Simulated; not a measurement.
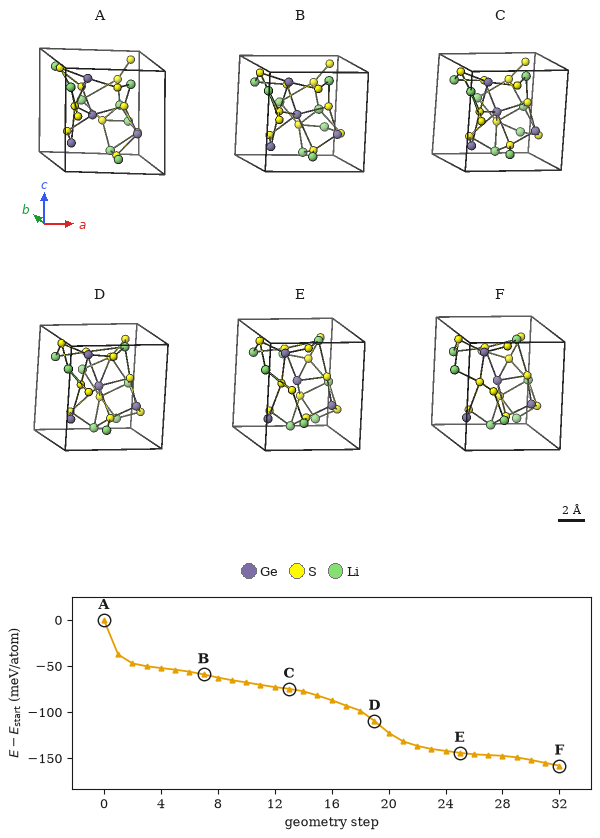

Frames of a relaxation of an amorphous cell of composition Li2GeS3 (coarse preliminary run), marked on the history of the run. Style: ball-and-stick. Shown: the cell of the calculation, slightly off an axis.

Case: the quenched liquid.

Level of theory: DFT PBE+D3(BJ), scalar-relativistic, plane waves, PAW. Set-up: plane-wave cutoff 420 eV; k-point mesh 2 × 2 × 2; occupations gaussian; smearing width 0.1 eV; mesh shifted by (0.5, 0.5, 0.5); no spin polarisation; cell and atoms relaxed; force threshold 0.04 eV/Å; at most 70 steps.

Q: What happens along the run?

A: The run was cut off at its time limit before the relaxation converged, so the last structure is only a point on the way. The largest move relative to the cell is that of a Li atom, 2.26 Å roughly along −c. Largest moves by element: Li 2.26 Å, Ge 1.60 Å, S 1.41 Å. The volume changes by −18.3 %, with a 8.162 → 7.500 Å (−8.1 %), b 8.112 → 7.234 Å (−10.8 %), c 8.237 → 8.427 Å (+2.3 %), α 91.2° → 80.9°, β 95.4° → 88.1°, γ 86.3° → 100.7°. Some distances before and after: Ge–S 5.680 → 2.534 Å, Li–S 2.505 → 5.125 Å, Li–S 5.297 → 2.718 Å, Li–S 2.819 → 5.107 Å. New near contacts form: Ge–S (4.56 → 2.47 Å), Ge–S (5.68 → 2.53 Å), Li–S (3.28 → 2.31 Å), Li–S (3.98 → 2.68 Å). Near contacts open: Ge–S (2.60 → 3.48 Å), Li–S (2.29 → 3.83 Å), Li–S (2.33 → 3.67 Å), Li–S (2.50 → 5.12 Å). Among the angles between lasting bonds that change: Li–S–Li 164.9° → 107.9°, S–Li–S 159.7° → 112.6°, Li–S–Li 107.9° → 153.2°. The energy falls by 158 meV per atom in 32 geometry steps. Largest force component: 0.97 eV/Å at the start, 0.12 eV/Å at the end. Pressure: −1.47 GPa at the start and 0.04 GPa at the end. From step 0 to 7: a Li atom moves most (0.81 Å), volume −11.5 %, energy −58.9 meV per atom. From step 7 to 13: a Li atom moves most (0.86 Å), volume −3.7 %, energy −15.6 meV per atom. From step 13 to 19: a Li atom moves most (1.05 Å), volume −3.9 %, energy −34.8 meV per atom. From step 19 to 25: a Li atom moves most (0.96 Å), volume +0.5 %, energy −34.7 meV per atom. From step 25 to 32: a Li atom moves most (0.98 Å), volume −0.7 %, energy −13.9 meV per atom.

| step | E − E(0), meV/atom | largest force component, eV/Å | pressure, GPa | volume, Å³/atom |
| --- | --- | --- | --- | --- |
| 0 | 0.00 | 0.9695 | -1.47 | 22.575 |
| 1 | -37.32 | 0.7438 | -0.70 | 21.476 |
| 2 | -46.97 | 0.2605 | 0.40 | 20.569 |
| 3 | -50.09 | 0.1477 | -0.01 | 20.763 |
| 4 | -52.03 | 0.1273 | -0.15 | 20.779 |
| 5 | -53.81 | 0.2245 | -0.23 | 20.645 |
| 6 | -55.97 | 0.1076 | -0.15 | 20.330 |
| 7 | -58.92 | 0.0981 | -0.06 | 19.973 |
| 8 | -62.30 | 0.2036 | 0.00 | 19.655 |
| 9 | -65.30 | 0.2629 | 0.08 | 19.450 |
| 10 | -67.59 | 0.2040 | 0.02 | 19.384 |
| 11 | -70.23 | 0.1315 | -0.02 | 19.308 |
| 12 | -72.66 | 0.1548 | 0.05 | 19.240 |
| 13 | -74.54 | 0.1704 | -0.14 | 19.225 |
| 15 | -81.76 | 0.1965 | -0.02 | 18.946 |
| 16 | -86.93 | 0.2150 | 0.04 | 18.792 |
| 17 | -92.69 | 0.2229 | 0.03 | 18.665 |
| 18 | -98.14 | 0.2604 | 0.08 | 18.521 |
| 19 | -109.30 | 0.4109 | 0.05 | 18.474 |
| 20 | -122.18 | 0.4563 | 0.26 | 18.493 |
| 22 | -136.37 | 0.2710 | 0.12 | 18.556 |
| 23 | -139.80 | 0.1863 | 0.04 | 18.539 |
| 24 | -141.86 | 0.1099 | 0.08 | 18.521 |
| 25 | -144.00 | 0.1673 | -0.03 | 18.572 |
| 26 | -145.61 | 0.0971 | -0.10 | 18.596 |
| 27 | -146.41 | 0.1311 | -0.06 | 18.589 |
| 29 | -148.88 | 0.1733 | 0.03 | 18.548 |
| 30 | -151.69 | 0.2207 | 0.01 | 18.522 |
| 31 | -154.88 | 0.2416 | 0.01 | 18.482 |
| 32 | -157.93 | 0.1183 | 0.04 | 18.447 |

Limits of the set-up: the periodic images lie only 8.1 Å apart, so the values are limited by the cell's size.

Run time: the PBE+D3(BJ) cell relaxation behind this (24 atoms in its input) was stopped at its time limit after 13 min of wall time on 2 threads of Arm Neoverse V1, with a peak memory of 1 GiB. Command: `dft run input.yaml --threads 2 --pin off --max-ram 5120MiB --backend cpu --events-out ev --progress --plain --runs-dir out`. The host was shared, and the program was a development build.
